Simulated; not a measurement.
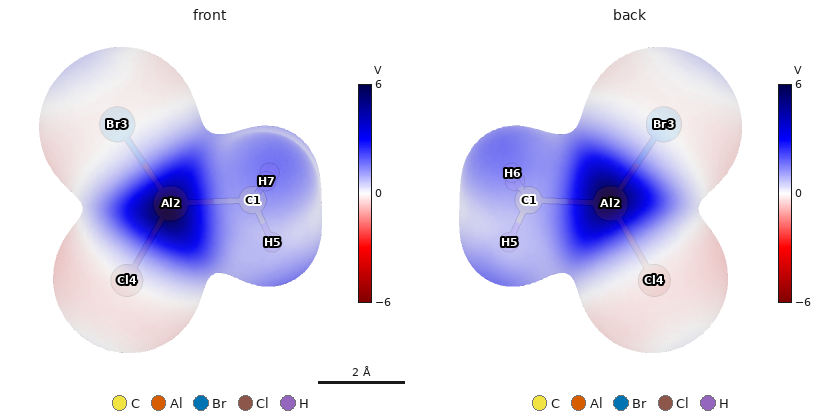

Figure. CH₃AlBrCl (SMILES [CH3][Al]([Cl])[Br]). The electrostatic potential painted on the density surface at 0.004 e/bohr³, seen from the front and from behind; red is negative and blue positive.

Geometry: PBE0-D3(BJ)/def2-SVP.

Computed with isolated molecule in a Gaussian basis; Kohn-Sham density functional theory, functional PBE0.

```yaml
atoms:
  - { symbol: C, position_ang: [-0.1418, 0.9581, -0.1277] }
  - { symbol: Al, position_ang: [0.1097, -0.9466, 0.0797] }
  - { symbol: Br, position_ang: [1.8236, -1.7759, 1.2809] }
  - { symbol: Cl, position_ang: [-1.1882, -2.3473, -0.7943] }
  - { symbol: H, position_ang: [-1.0229, 1.1924, -0.7434] }
  - { symbol: H, position_ang: [-0.2646, 1.4381, 0.8568] }
  - { symbol: H, position_ang: [0.7452, 1.4132, -0.5978] }
```

**Describe the electrostatic potential map.**

The most negative region (about −0.5 V) lies over Cl4, the most positive (about +5.6 V) over Al2. Br3 shows a σ-hole: about +0.4 V at the tip opposite its bond, against about −0.2 V on its flanks.

**How polar is the molecule by this calculation?**

Its dipole moment is 2.03 D.

The run behind this (7 atoms in its input) took 23 s of wall time on 2 threads of AMD EPYC (Zen 3). The command was `dft run input.yaml --threads 2 --pin off --max-ram 4350MiB --events-out events.jsonl --progress --plain --runs-dir runs`. The host was shared, and the program was a development build.
